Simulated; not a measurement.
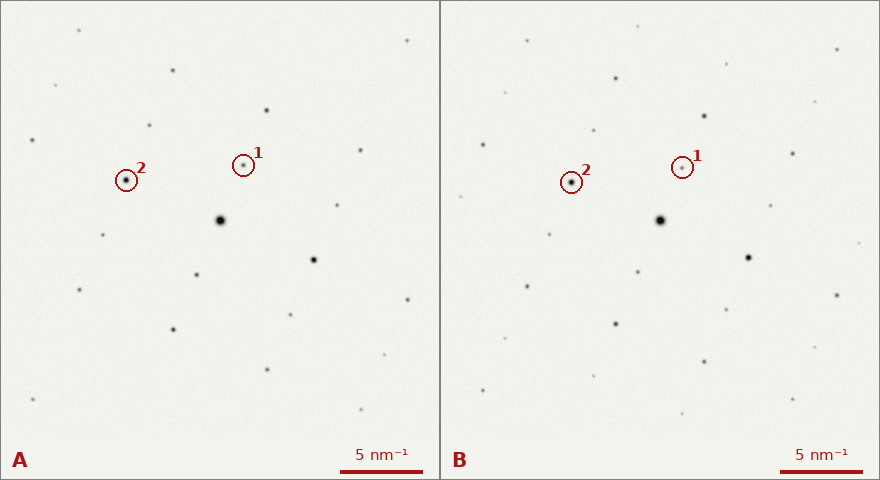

Kinematic electron diffraction patterns (300 kV, B = 0.5 Å², same scale) along [101] of the run's own cell, for the start and the end of one relaxation of Sc2F with DFT PBE, scalar-relativistic, plane waves, PAW. k mesh 18×18×18. The start is a generated model structure, and the relaxation ends in the nearest stationary point of its symmetry, not necessarily the ground state. Spot 1 is 0 -1 0 and spot 2 is 1 0 -1 in both.

Start structure:

```yaml
crystal:
  lattice:
    - [1.69471, 0.97844, 5.11846]
    - [-1.69471, 0.97844, 5.11846]
    - [0.00000, -1.95688, 5.11846]
  atoms:
    - { symbol: Sc, position: [0.75000, 0.75000, 0.75000] }
    - { symbol: Sc, position: [0.25000, 0.25000, 0.25000] }
    - { symbol: F, position: [0.00000, 0.00000, 0.00000] }
```

Which pattern belongs to the start structure, and which to the relaxed one?

Answer. B is the start: its cell gives d(1) = 2.883 Å, d(2) = 1.695 Å and an angle of 90.0°. A is the relaxed structure, with d(1) = 2.735 Å (-5.1 %), d(2) = 1.598 Å (-5.7 %) and 90.0°.

Name reflections whose intensity changes strongly on relaxation.

Answer. 0 1 0 goes from 6.9 to 16 % of the strongest spot.

What did the relaxation do to the structure and the energy?

Answer. The volume changed by +3.1 % to 17.50 Å³ an atom; with the mean shift removed, the atoms moved by up to 0.25 Å relative to the cell; the space group stayed R-3m (No. 166); the free energy fell by 72 meV an atom. Relaxed cell: a = 6.215 Å, b = 6.215 Å, c = 6.215 Å, α = 29.80°, β = 29.80°, γ = 29.80°.

Run time: the PBE cell relaxation behind this (3 atoms in its input) took 3.9 min (wall time) on one thread of Intel Xeon 6975P-C (Granite Rapids), with a peak memory of 0.79 GiB. The command was `dft run input.yaml --threads 1 --pin off --max-ram 2560MiB --backend cpu --events-out ev --progress --plain --runs-dir out`. The host was shared, and the program was a development build.
